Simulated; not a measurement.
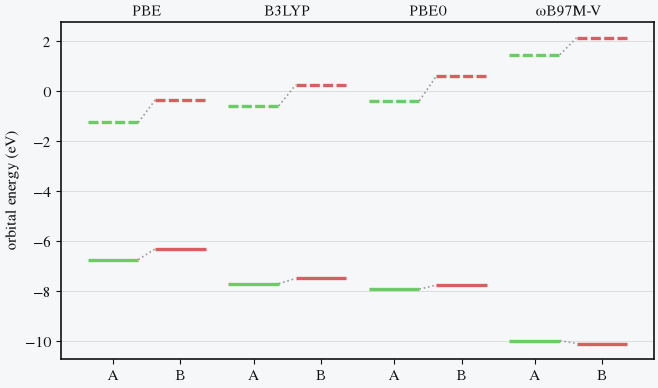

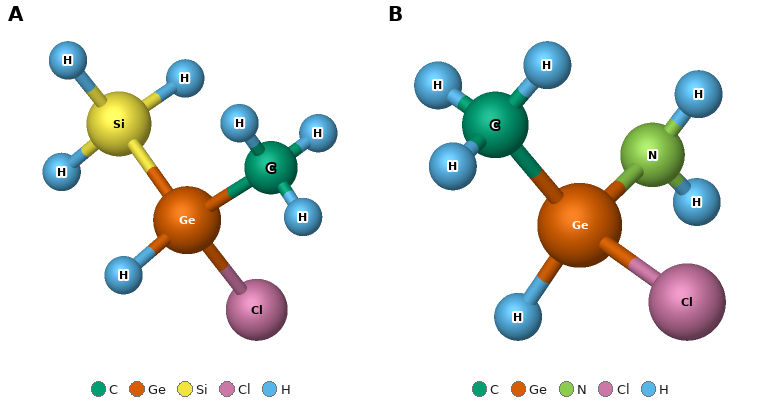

One change: A, CH₇ClGeSi (SMILES [CH3][Ge@@H]([SiH3])[Cl]), becomes B, CH₆ClGeN (SMILES [CH3][Ge@@H]([NH2])[Cl]). SiH₃ on Ge is replaced by NH₂. HOMO (solid) and LUMO (dashed) computed in def2-TZVPP at PBE0-D4/def2-TZVP geometries, both minima by their frequencies, gas phase. Empty levels above zero depend strongly on the basis.

> What does the change do to HOMO and LUMO?

PBE: the HOMO rises by 0.42 eV, the LUMO rises by 0.90 eV, and the separation goes from 5.49 to 5.96 eV. B3LYP: the HOMO rises by 0.21 eV, the LUMO rises by 0.84 eV, and the separation goes from 7.11 to 7.75 eV. PBE0: the HOMO rises by 0.16 eV, the LUMO rises by 0.98 eV, and the separation goes from 7.54 to 8.36 eV. ωB97M-V: the HOMO falls by 0.12 eV, the LUMO rises by 0.68 eV, and the separation goes from 11.44 to 12.24 eV.

> Do the functionals agree on the effect?

Not on every direction; the HOMO shift lies between −0.12 and 0.42 eV and the LUMO shift between 0.68 and 0.98 eV, while the separations themselves differ by up to 6.3 eV between functionals.
